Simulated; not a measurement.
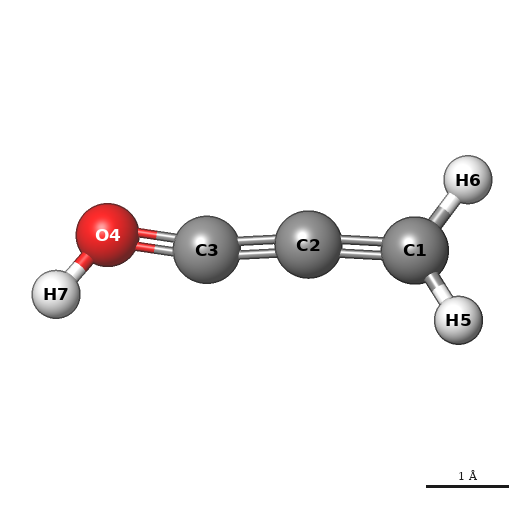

The picture comes from a calculation with the program.

Atoms carry their numbers in the input. State: charge +1, singlet. Geometry: atoms displaced at random (about 0.05 Å) from a stationary point of GFN2-xTB.

Give the bond lengths.

```tsv
bond	length (Å)	order
C1–C2	1.313	double
C1–H5	1.074	single
C1–H6	1.112	single
C2–C3	1.269	double
C3–O4	1.239	double
O4–H7	0.990	single
```

Time and hardware: the CCSD(T)/def2-TZVPP run behind this (7 atoms in its input) took 90 s on 4 threads (processor not recorded). The program was a development build.
